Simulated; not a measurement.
# Electrostatic potential of Rh(221)

A slab of Rh(221) between vacuum on both sides (PBE-D3(BJ), 22 × 8 k-points in the plane). The curve is the electrostatic potential energy of an electron, averaged over planes parallel to the surface; zero is the Fermi level.

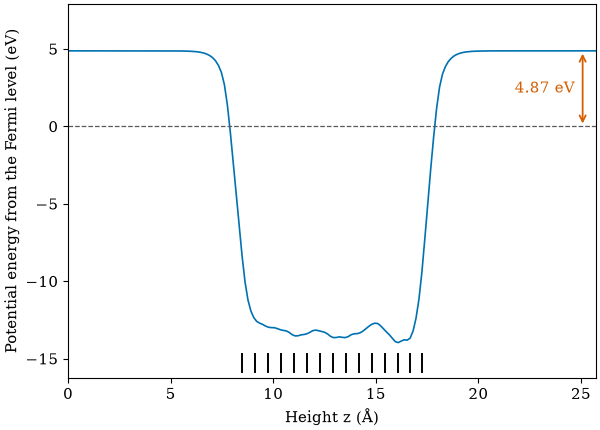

Away from the slab the potential is flat, and its height above the Fermi level is the work function: 4.87 eV on both faces. The ticks at the foot mark the 15 atomic layers, 8.7 Å from the first to the last. Near the lower face the layers keep the bulk's spacing, near the upper one they are relaxed. Near the atoms the curve depends on how their cores are smoothed; only its flat parts count here.

Unless a measurement is named, the values are calculated.

Cost of the run (SCF and DOS, PBE-D3(BJ), Rh, 15 atoms, k-mesh 22×8×1, cutoff 420 eV): 7.3 min of wall time on 4 threads of Arm Neoverse V1, shared host.
